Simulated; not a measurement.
**Run report: Sn$_{5}$Sb$_{3}$Au$_{2}$, density-of-states calculation (part 1 of 2)**

Sn$_{5}$Sb$_{3}$Au$_{2}$ (P1, 20 atoms in the cell), computed with DFT r2SCAN, scalar-relativistic, plane waves, PAW, no spin polarisation.

The structure was built on a prototype by a generator; it need not be a known phase. It belongs to a series of runs on one base structure; here: elements placed on the bcc lattice with unlike neighbours, relaxed in part. Figures and captions count atoms from 1; the log counts them from 0 in places.

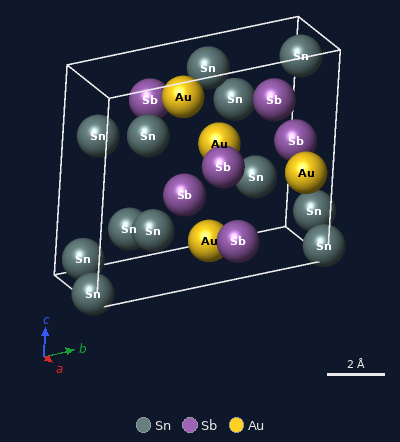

**Figure 1.** The structure (spheres-only view of the cell of the calculation, seen slightly off an axis). An atom can appear more than once, as a periodic image.

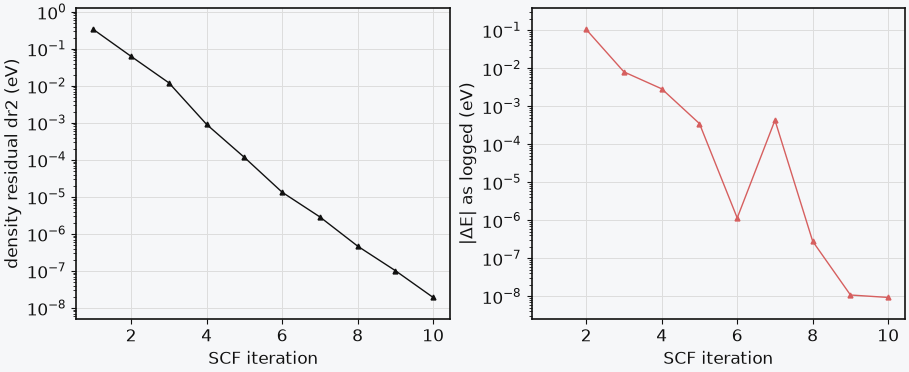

**Figure 2.** Convergence of the self-consistent field: density residual dr2 and size of the energy change against the SCF iteration. The residual falls at every step.

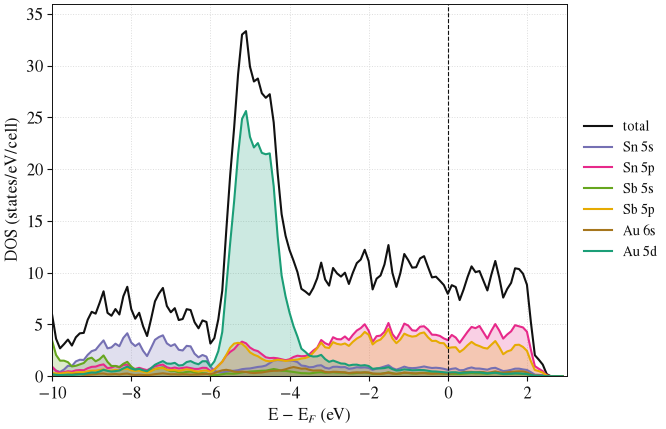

**Figure 3.** Density of states (projected on Löwdin-orthogonalised atomic shells), with energies from the Fermi level. There are states at the Fermi level: a metal at this level of theory.

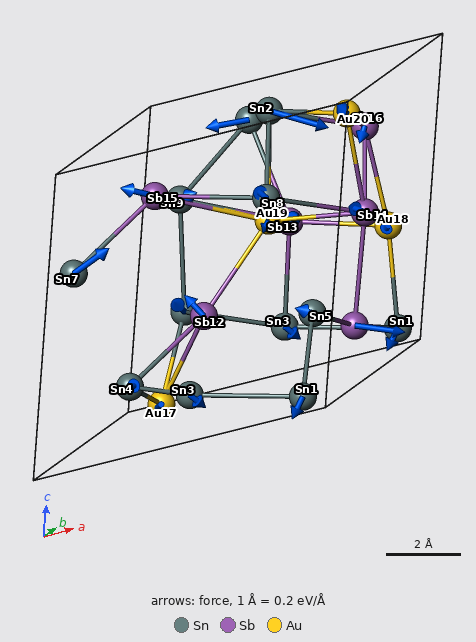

**Figure 4.** Forces on the atoms as blue arrows (ball-and-stick view of the cell of the calculation, seen slightly off an axis; atoms are numbered from 1 in the order of the input). The largest act on Sn2 (0.34 eV/Å); Sb11 (0.28 eV/Å); Sn7, Sn10 (0.25 eV/Å); Au17 (0.23 eV/Å), among others. The geometry is not a stationary point of this energy.

The input and output of the run follow.

### Input file
```yaml
crystal:
  lattice:
    - [-5.428728, 6.171833, -1.533511]
    - [-5.596122, -1.747743, 6.031319]
    - [1.256198, 5.973462, 5.665553]
  atoms:
    - { symbol: Sn, position: [0.9196345051, 0.9973811762, 0.0557975762] }
    - { symbol: Sn, position: [0.568200563, 0.5095804437, 0.9592589463] }
    - { symbol: Sn, position: [0.516793453, 0.0233014027, 0.1511528] }
    - { symbol: Sn, position: [0.2272822104, 0.2734673861, 0.1913138535] }
    - { symbol: Sn, position: [0.850603985, 0.257388687, 0.2867507829] }
    - { symbol: Sn, position: [0.2291257444, 0.8118905903, 0.3161256075] }
    - { symbol: Sn, position: [0.0419428597, 0.1474662006, 0.6337289718] }
    - { symbol: Sn, position: [0.6626257325, 0.2469433824, 0.7107713485] }
    - { symbol: Sn, position: [0.219517831, 0.7026843561, 0.7092332223] }
    - { symbol: Sn, position: [0.361609501, 0.9527526804, 0.880133851] }
    - { symbol: Sb, position: [0.8847467064, 0.6254524854, 0.1560139088] }
    - { symbol: Sb, position: [0.4052152137, 0.4712537794, 0.3359485442] }
    - { symbol: Sb, position: [0.5397438217, 0.9176452066, 0.5132027546] }
    - { symbol: Sb, position: [0.9204860235, 0.5338150989, 0.5378271769] }
    - { symbol: Sb, position: [0.2488751701, 0.3258721366, 0.7979024577] }
    - { symbol: Sb, position: [0.8278340802, 0.7577611773, 0.7910602767] }
    - { symbol: Au, position: [0.231546871, 0.6248873107, 0.0547551091] }
    - { symbol: Au, position: [0.8892723944, 0.9044628156, 0.4194561681] }
    - { symbol: Au, position: [0.5729231155, 0.577898284, 0.5832995974] }
    - { symbol: Au, position: [0.8914227386, 0.3448888356, 0.9101680892] }
basis:
  ecutwfc: 500
kpoints:
  mp_grid: { grid: [3, 3, 4] }
hamiltonian:
  xc: r2scan
scf:
  occupations: { method: gaussian, width: 0.1 }
  n_extra_bands: 10
output:
  forces: true
  stress: true
  eigenvalues: true
  populations: true
  dos:
    method: { smearing: { sigma: 0.1, scheme: gaussian } }
    projected: true
    de: 0.02
```

Launched with:
```bash
dft run input.yaml --threads 4 --pin off --max-ram 9216MiB --backend cpu --events-out ev --progress --plain --runs-dir out
```

### Log
```
scf.n_extra_bands = 10 over 153 filled bands (N_el = 306.0): the run solves 163 bands
Engine: dft, x86_64-unknown-linux-gnu
Pseudopotentials: kind: paw
Pseudopotential: Sn, paw, valence charge 14, recommended cutoff 500 eV (meta_gga), Sn.paw
Pseudopotential: Sb, paw, valence charge 15, recommended cutoff 500 eV (meta_gga), Sb.paw
Pseudopotential: Au, paw, valence charge 19, recommended cutoff 500 eV (meta_gga), Au.paw
Functional definition: r2SCAN
  parameter k0 = 0.174
  parameter k1 = 0.065
  parameter a1 = 4.9479
  exchange = r2scan_x(k0 = k0, k1 = k1, a1 = a1)
  correlation = r2scan_c
Crystal: 20 atoms, lattice volume = 539.676 Å³
Basis set: ecut = 500 eV, 13681 PW (Γ), exchange–correlation on 256×256×256 points (64 copies of the dense FFT grid, shifted against one another)
Bands: 163, of which v1, the nominal top of the filled ones, is band 153 counted from 1 (152 counted from 0)
Symmetry: 1 space group operations
Space group: P1 (ITA 1), of the structure as read, at distance tolerance 8.1e-5 Å
k-points: 19 of 36 (time reversal used)
Non-local potential: Sn, projectors of the file, l = 0: 2, l = 1: 2, l = 2: 2, l = 3: 2
Non-local potential: Sb, projectors of the file, l = 0: 2, l = 1: 2, l = 2: 2, l = 3: 2
Non-local potential: Au, projectors of the file, l = 0: 3, l = 1: 2, l = 2: 2, l = 3: 1
PAW form: soft (Blöchl's): semilocal exchange-correlation on the pseudo side does not see the compensation charge
PAW frozen core: Sn, regenerated for the run's functional (the file was generated under x = pbe(κ = 0.804, μ = 0.2195149727645171), c = pbe(β = 0.06672455060314922))
PAW frozen core: Sb, regenerated for the run's functional (the file was generated under x = pbe(κ = 0.804, μ = 0.2195149727645171), c = pbe(β = 0.06672455060314922))
PAW frozen core: Au, regenerated for the run's functional (the file was generated under x = pbe(κ = 0.804, μ = 0.2195149727645171), c = pbe(β = 0.06672455060314922))
PAW one-centre angular grid: Sn, 590 points (default); XC on 249 of its mesh's 2787 points in the sphere
PAW one-centre angular grid: Sb, 590 points (default); XC on 160 Gauss nodes
PAW one-centre angular grid: Au, 590 points (default); XC on 160 Gauss nodes
Initial density: superposition of atomic densities (neutral atoms: chi_scale 0, normalization atom), corrected by the library's trained network
Initial wavefunctions: pseudopotential atomic-orbital guess
Functional: x = r2scan, c = r2scan; τ floored in thin density (d = 2e-4 eV/Å³)
SCF iter   1: F=—  HF=-152031.805054 eV  |F-HF|=—  |Δ(HF+E_count)|=         —  Δρ=7.12e-3  dr2=3.32e-1  dr2_τ=5.95e-2  ethr=1.77e-3  ⟨swp⟩=5.0  Hψ=11573  notcnv=0
preconditioner: auto → Kerker (q_TF=auto, 2.482 Å⁻¹)  [metal: Δε(μ)=0.021 eV  Ē_g=14.172 eV  σ=0.100 eV  W_gap=0.12  n_scr=142 (ndim 8)  ℏωp=23.4 eV  f_vac=0.005  D(μ)=7.85/eV (n_scr^D=44)]
SCF iter   2: F=—  HF=-152031.910171 eV  |F-HF|=—  |Δ(HF+E_count)|=   1.05e-1  Δρ=3.33e-3  dr2=6.22e-2  dr2_τ=6.64e-3  ethr=1.08e-4  ⟨swp⟩=2.0  Hψ=4968  notcnv=0  defer=4
SCF iter   3: F=—  HF=-152031.918205 eV  |F-HF|=—  |Δ(HF+E_count)|=   8.03e-3  Δρ=1.33e-3  dr2=1.20e-2  dr2_τ=2.75e-4  ethr=2.03e-5  ⟨swp⟩=2.0  Hψ=3837  notcnv=0  defer=4
SCF iter   4: F=—  HF=-152031.921081 eV  |F-HF|=—  |Δ(HF+E_count)|=   2.88e-3  Δρ=3.09e-4  dr2=9.03e-4  dr2_τ=1.12e-5  ethr=3.93e-6  ⟨swp⟩=2.0  Hψ=5922  notcnv=0  defer=4
SCF iter   5: F=—  HF=-152031.921431 eV  |F-HF|=—  |Δ(HF+E_count)|=   3.50e-4  Δρ=1.12e-4  dr2=1.16e-4  dr2_τ=4.59e-6  ethr=2.95e-7  ⟨swp⟩=2.0  Hψ=4139  notcnv=0  defer=4
SCF iter   6: F=—  HF=-152031.921432 eV  |F-HF|=—  |Δ(HF+E_count)|=   1.15e-6  Δρ=3.82e-5  dr2=1.33e-5  dr2_τ=7.01e-7  ethr=3.79e-8  ⟨swp⟩=2.0  Hψ=5884  notcnv=0  defer=4
SCF iter   7: F=—  HF=-152031.921862 eV  |F-HF|=—  |Δ(HF+E_count)|=   4.30e-4  Δρ=1.70e-5  dr2=2.86e-6  dr2_τ=1.26e-7  ethr=4.35e-9  ⟨swp⟩=2.0  Hψ=5940  notcnv=0  defer=4
SCF iter   8: F=—  HF=-152031.921862 eV  |F-HF|=—  |Δ(HF+E_count)|=   2.79e-7  Δρ=6.36e-6  dr2=4.65e-7  dr2_τ=5.04e-8  ethr=9.36e-10  ⟨swp⟩=2.0  Hψ=5905  notcnv=0  defer=4
SCF iter   9: F=—  HF=-152031.921862 eV  |F-HF|=—  |Δ(HF+E_count)|=   1.08e-8  Δρ=2.83e-6  dr2=1.01e-7  dr2_τ=5.02e-9  ethr=3.27e-11  ⟨swp⟩=10.0  Hψ=14945  notcnv=0
SCF iter  10: F=-152031.921862 eV  HF=-152031.921862 eV  |F-HF|=8.67e-9  |Δ(HF+E_count)|=   9.31e-9  Δρ=1.42e-6  dr2=1.91e-8  dr2_τ=1.40e-9  ethr=3.27e-11  ⟨swp⟩=4.7  Hψ=10097  notcnv=0
SCF 1 converged in 10 iterations: F = -152031.921862 eV  dr2 = 1.91e-8
  greatest PAW one-centre occupation: 1.003 electrons in one spin orbital (limit 2), on the Au atom at site 16 (counted from 0), in its partial waves of l = 0
SCF converged after 10 iterations
Free energy (F): -152031.921862 eV
Harris-Foulkes:  -152031.921862 eV  (|F-HF|=8.67e-9)
Internal energy: -152031.882623 eV  (E = F + TS)
E sigma→0 (E₀):  -152031.902243 eV
Entropy (-TS):   -0.039239 eV (-1.962 meV/atom)
Fermi energy:    11.125517 eV
--- Per-component energies (eV) ---
  E_band       = -3453.755049
  E_kinetic    = 5516.770483
  E_local      = -29659.371702  (includes V_loc(G=0)·N_el)
  E_nonlocal   = 2143.079168
  E_hartree    = 14702.096829
  E_xc         = -5384.891403
  E_vxc        = -2893.209504  (∫ρ·V_xc dr)
  E_paw        = -108115.091266  (= ΣΔE_a)
  E_vpaw       = -8159.434148  (= ΣTr[D̂ρ^β])
  E_aug_tail   = 0.002903  (compensation charges beyond the density's cutoff)
  E_vtau       = 194.199594  (kinetic-family band-sum trace: ∫τ·v_τ [+ j·A + Jᵃ·Aᵃ] dr)
  E_ewald      = -31244.161761
  E_core_change = 9.684126  (= ΣΔE_core)
  E_smearing   = -0.039239  (= −TS)
  E_closure    = 0.000000  (closes the sum)
  Σ components = -152031.921862   (vs F -152031.921862, Δ=0.00e0)
--- Forces (eV/Å), atoms counted from 1 ---
  atom   1  Sn     0.01545491    -0.12486461    -0.06327691
  atom   2  Sn    -0.29038028     0.10165790    -0.14412850
  atom   3  Sn    -0.11441654    -0.03189859    -0.03543442
  atom   4  Sn    -0.08910386    -0.01837181     0.06313326
  atom   5  Sn     0.11704486     0.00268459     0.00236756
  atom   6  Sn     0.15272411     0.11648107    -0.08143311
  atom   7  Sn    -0.09587103     0.23495023     0.00057380
  atom   8  Sn    -0.02741650    -0.08673877     0.15666531
  atom   9  Sn    -0.03123862     0.11878822    -0.04905171
  atom  10  Sn     0.21644720    -0.12078840    -0.01128482
  atom  11  Sb    -0.24376081     0.10931807    -0.08606581
  atom  12  Sb     0.11198813     0.02174836     0.11111609
  atom  13  Sb     0.03545418     0.11701154    -0.07420000
  atom  14  Sb     0.01521743    -0.09521071     0.13640758
  atom  15  Sb     0.21124334    -0.01659950     0.01787386
  atom  16  Sb     0.02322379    -0.05845573    -0.08607707
  atom  17  Au    -0.08058567    -0.16350296     0.13584701
  atom  18  Au    -0.02200229    -0.08251448     0.02884536
  atom  19  Au     0.00030265    -0.07672640    -0.02390716
  atom  20  Au     0.09566994     0.05303425     0.00205073
  max |Σ_I F_I| component: 2.11e-5 eV/Å
--- Stress (GPa, compression-positive) ---
        0.553095      -0.060844      -0.516457
       -0.060844       0.351675      -0.064243
       -0.516457      -0.064242       0.424147
  P = ⅓ Tr σ = 0.4430 GPa (4.430 kbar)
--- Band table (eV; the first three rows and the last of 19) ---
```

Cost: the r2SCAN single point behind this (20 atoms in its input) took 2.6 min of wall time on 4 threads of Intel Xeon Platinum 8488C (Sapphire Rapids), with a peak memory of 4.1 GiB. The host was shared, and the program was a development build.
